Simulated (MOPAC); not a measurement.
# [C3H3]− (SMILES [C-]#CC) at PM6 (COSMO dichloromethane)

We compute a structure relaxation of [C3H3]−. 

Program for the calculation: MOPAC 23.2.5.

4 further runs of the same task are left out: 4 set aside as unsound or not needed.

## Step 1: Starting point

The species is [C3H3]− (6 atoms), meant as a singlet with charge -1. SMILES: `[C-]#CC`. The run starts from this shape.

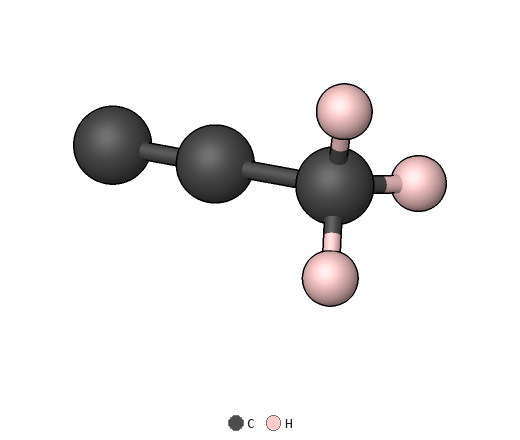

The structure, seen from a chosen angle (carbon dark grey, hydrogen pink).

## Step 2: A geometry optimisation at PM6 (COSMO dichloromethane)

File input.mop:

```
PM6 GNORM=1 CYCLES=200 CHARGE=-1 EPS=8.93 AUX(PRECISION=9) THREADS=1 CHARGE=-1


C   1.04061 1  0.04682 1  0.07847 1
C   2.34447 1  0.04682 1  0.07847 1
C   3.86447 1  0.04682 1  0.07847 1
H   4.23900 1  0.65649 1 -0.74882 1
H   4.23901 1 -0.97447 1 -0.03586 1
H   4.23901 1  0.45845 1  1.02010 1
```

On the command line:

```
$ obabel -:"[C-]#CC" --gen3d -omop -xk "PM6 GNORM=1 CYCLES=200 CHARGE=-1 EPS=8.93 AUX(PRECISION=9) THREADS=1" -O input.mop
$ mopac input.mop
```

input.out:

```text
MOPAC v23.2.5
PM6 CALCULATION RESULTS

 *  PM6        - The PM6 Hamiltonian to be used
 *
 *
 *
 *                 CHARGE ON SYSTEM = -1
 *
 *
 *
 *  EPS=8.93   - USE COSMO IMPLICIT SOLVATION MODEL
 *  THREADS=1  - MULTI-THREADING NOT USED
 *  CYCLES=    - DO A MAXIMUM OF 200 STEPS
 *  GNORM      - EXIT WHEN GRADIENT NORM DROPS BELOW 1.000
 *  AUX        - OUTPUT AUXILIARY INFORMATION
PM6 GNORM=1 CYCLES=200 CHARGE=-1 EPS=8.93 AUX(PRECISION=9) THREADS=1 CHARGE=-1

   ATOM   CHEMICAL          X               Y               Z
  NUMBER   SYMBOL      (ANGSTROMS)     (ANGSTROMS)     (ANGSTROMS)

     1       C          1.04061000  *   0.04682000  *   0.07847000  *
     2       C          2.34447000  *   0.04682000  *   0.07847000  *
     3       C          3.86447000  *   0.04682000  *   0.07847000  *
     4       H          4.23900000  *   0.65649000  *  -0.74882000  *
     5       H          4.23901000  *  -0.97447000  *  -0.03586000  *
     6       H          4.23901000  *   0.45845000  *   1.02010000  *

          CARTESIAN COORDINATES

    NO.       ATOM           X           Y           Z

     1         C          1.0406      0.0468      0.0785
     2         C          2.3445      0.0468      0.0785
     3         C          3.8645      0.0468      0.0785
     4         H          4.2390      0.6565     -0.7488
     5         H          4.2390     -0.9745     -0.0359
     6         H          4.2390      0.4585      1.0201

           Empirical Formula: C3 H3  =     6 atoms

      MOLECULAR POINT GROUP   :   C3v

      RHF CALCULATION, NO. OF DOUBLY OCCUPIED LEVELS = 8

          Geometry optimization using EF

          DIAGONAL MATRIX USED AS START HESSIAN

 CYCLE:     1 TIME:   0.008 TIME LEFT:  2.00D  GRAD.:    88.683 HEAT:  20.80437
 CYCLE:     2 TIME:   0.000 TIME LEFT:  2.00D  GRAD.:    28.260 HEAT:  18.31400
 CYCLE:     3 TIME:   0.008 TIME LEFT:  2.00D  GRAD.:    23.957 HEAT:  18.10090
 CYCLE:     4 TIME:   0.000 TIME LEFT:  2.00D  GRAD.:    63.630 HEAT:  17.82334
 CYCLE:     5 TIME:   0.008 TIME LEFT:  2.00D  GRAD.:    26.891 HEAT:  17.72134
 CYCLE:     6 TIME:   0.008 TIME LEFT:  2.00D  GRAD.:    18.306 HEAT:  17.67140
 CYCLE:     7 TIME:   0.000 TIME LEFT:  2.00D  GRAD.:    14.640 HEAT:  17.62586
 CYCLE:     8 TIME:   0.008 TIME LEFT:  2.00D  GRAD.:     9.596 HEAT:  17.58301
 CYCLE:     9 TIME:   0.000 TIME LEFT:  2.00D  GRAD.:     5.377 HEAT:  17.57107
 CYCLE:    10 TIME:   0.008 TIME LEFT:  2.00D  GRAD.:     1.711 HEAT:  17.56548
 CYCLE:    11 TIME:   0.000 TIME LEFT:  2.00D  GRAD.:     0.866 HEAT:  17.56501

     GRADIENT =  0.86555 IS LESS THAN CUTOFF =  1.00000

 -------------------------------------------------------------------------------
 PM6 GNORM=1 CYCLES=200 CHARGE=-1 EPS=8.93 AUX(PRECISION=9) THREADS=1 CHARGE=-1

     GEOMETRY OPTIMISED USING EIGENVECTOR FOLLOWING (EF).
     SCF FIELD WAS ACHIEVED

                              PM6 CALCULATION

          FINAL HEAT OF FORMATION =         17.56501 KCAL/MOL =      73.49198 KJ/MOL
          VAN DER WAALS AREA      =         87.94 SQUARE ANGSTROMS

          DIELECTRIC ENERGY       =         -2.80618 EV
          COSMO AREA              =         87.94 SQUARE ANGSTROMS
          COSMO VOLUME            =         68.88 CUBIC ANGSTROMS

          GRADIENT NORM           =          0.86555          =       0.35336 PER ATOM
          IONIZATION POTENTIAL    =          7.545465 EV
          HOMO LUMO ENERGIES (EV) =         -7.545  4.367
          NO. OF FILLED LEVELS    =          8
          MOLECULAR WEIGHT        =         39.0567         POINT GROUP:  C3v

          MOLECULAR DIMENSIONS (Angstroms)

            Atom       Atom       Distance
            H     6    C     1     3.30361
            H     4    H     5     1.76722
            H     4    C     1     1.45633

          SCF CALCULATIONS        =         14

          WALL-CLOCK TIME         =      0.062 SECONDS
          COMPUTATION TIME        =      0.058 SECONDS

   ATOM   CHEMICAL          X               Y               Z
  NUMBER   SYMBOL      (ANGSTROMS)     (ANGSTROMS)     (ANGSTROMS)

     1       C          1.08049175  *   0.04696058  *   0.07811941  *
     2       C          2.37351721  *   0.04662810  *   0.07906647  *
     3       C          3.81014846  *   0.04688192  *   0.07841719  *
     4       H          4.22199272  *   0.65206765  *  -0.74349075  *
     5       H          4.22222836  *  -0.96715374  *  -0.03554498  *
     6       H          4.22237292  *   0.45551951  *   1.01378927  *

                             CARTESIAN COORDINATES

   1    C        1.080491752     0.046960580     0.078119406
   2    C        2.373517210     0.046628097     0.079066468
   3    C        3.810148464     0.046881922     0.078417187
   4    H        4.221992721     0.652067647    -0.743490754
   5    H        4.222228355    -0.967153744    -0.035544979
   6    H        4.222372921     0.455519509     1.013789269

           Empirical Formula: C3 H3  =     6 atoms

      MOLECULAR POINT GROUP   :   C3v

                  EIGENVALUES
 -24.67930 -20.35699 -13.98440 -12.98680 -12.98403  -8.27716  -7.54778  -7.54546
   4.36741   4.37054   6.86688   6.90484   6.90635   7.83550  10.12512

              NET ATOMIC CHARGES AND DIPOLE CONTRIBUTIONS

  ATOM NO.   TYPE          CHARGE      No. of ELECS.   s-Pop       p-Pop
    1          C          -0.419008        4.4190     1.63460     2.78441
    2          C          -0.576886        4.5769     1.14597     3.43092
    3          C          -0.367628        4.3676     1.05606     3.31157
    4          H           0.121079        0.8789     0.87892
    5          H           0.121212        0.8788     0.87879
    6          H           0.121231        0.8788     0.87877
 DIPOLE           X         Y         Z       TOTAL
 POINT-CHG.     4.193    -0.000    -0.000     4.193
 HYBRID         2.052    -0.003    -0.000     2.052
 SUM            6.245    -0.003    -0.001     6.245

          ATOMIC ORBITAL ELECTRON POPULATIONS

     Atom    s        px        py        pz
    1  C   1.63460   1.22648   0.77904   0.77889
    2  C   1.14597   0.97464   1.22807   1.22821
    3  C   1.05606   1.04809   1.13184   1.13163
    4  H   0.87892
    5  H   0.87879
    6  H   0.87877

 *                    *
 * JOB ENDED NORMALLY *
 *                    *

 TOTAL JOB TIME:             0.06 SECONDS

 == MOPAC DONE ==
```

Run time: 0.08 s. Hardware: 1 thread of Arm Neoverse N1, shared host.

The path in brief:

| step | energy from the first frame kept (eV) | largest force (eV/Å) |
| --- | --- | --- |
| 0 | 0.0000 | 2.9630 |
| 1 | -0.1080 | 0.6472 |
| 2 | -0.1172 | 0.6054 |
| 3 | -0.1293 | 2.0362 |
| 4 | -0.1337 | 0.9162 |
| 5 | -0.1359 | 0.4516 |
| 6 | -0.1378 | 0.4223 |
| 7 | -0.1397 | 0.2453 |
| 8 | -0.1402 | 0.1795 |
| 9 | -0.1405 | 0.0519 |
| 10 | -0.1405 | 0.0268 |

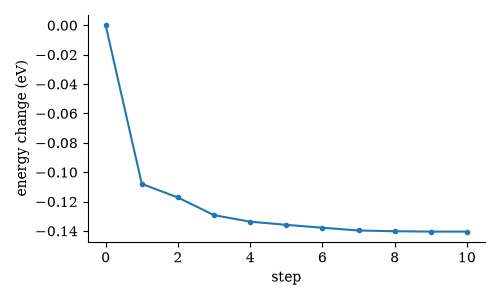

Energy along the run.

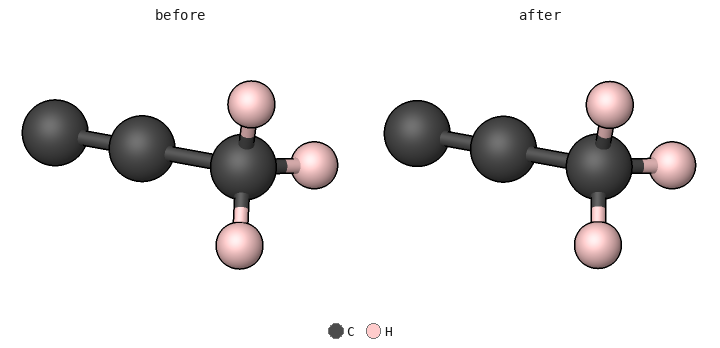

Before and after, at one scale.

After the run. Bond lengths: C1–C2 1.293 Å, C2–C3 1.437 Å, C3–H4 1.101 Å, C3–H5 1.100 Å, C3–H6 1.101 Å. Angles: C1–C2–C3 179.9°, C2–C3–H4 112.0°, C2–C3–H5 112.0°, C2–C3–H6 112.0°, H4–C3–H5 106.8°, H4–C3–H6 106.9°, H5–C3–H6 106.8°.

## Step 3: Results

Level: PM6 (COSMO dichloromethane).

```
         quantity          value
      HOMO energy       -7.54 eV
      LUMO energy        4.37 eV
    HOMO–LUMO gap       11.91 eV
heat of formation  17.6 kcal/mol
```

**Reading.** At the final geometry: Bond lengths: C1–C2 1.293 Å, C2–C3 1.437 Å, C3–H4 1.101 Å, C3–H5 1.100 Å, C3–H6 1.101 Å. Angles: C1–C2–C3 179.9°, C2–C3–H4 112.0°, C2–C3–H5 112.0°, C2–C3–H6 112.0°, H4–C3–H5 106.8°, H4–C3–H6 106.9°, H5–C3–H6 106.8°. The optimisation took 10 steps and changed the energy by -0.140 eV.
